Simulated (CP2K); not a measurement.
# The N K edge of aminoethylene in the gas phase

The N K edge of one free molecule of aminoethylene (C₂H₅N), computed by linear-response time-dependent DFT in CP2K (PBE with 45 % exact exchange, aug-cc-pVDZ basis) at a relaxed geometry; the core level is corrected by the GW2X method. Each line is drawn as a Gaussian of 0.5 eV full width. The dashed line marks the ionisation threshold.

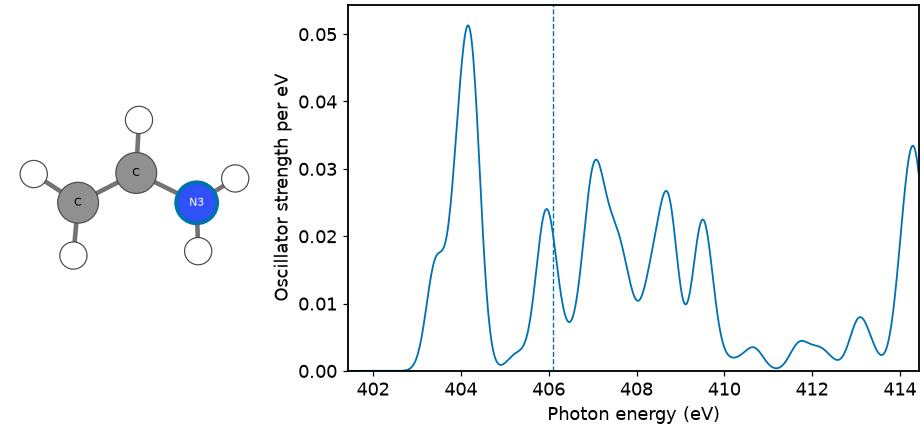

The first maximum lies at 404.2 eV, 1.9 eV below the threshold at 406.1 eV. Vibrations are left out, and the scale can be off by about 1 eV. Past the threshold the finite basis replaces the continuum by separate lines, which shouldn't be read one by one.

Cost of the run (CP2K, core-level spectrum, PBEh(45%), all-electron, C2H5N, 8 atoms, basis aug-cc-pVDZ): 11 s of wall time on 2 threads of Arm Neoverse V2, shared host.
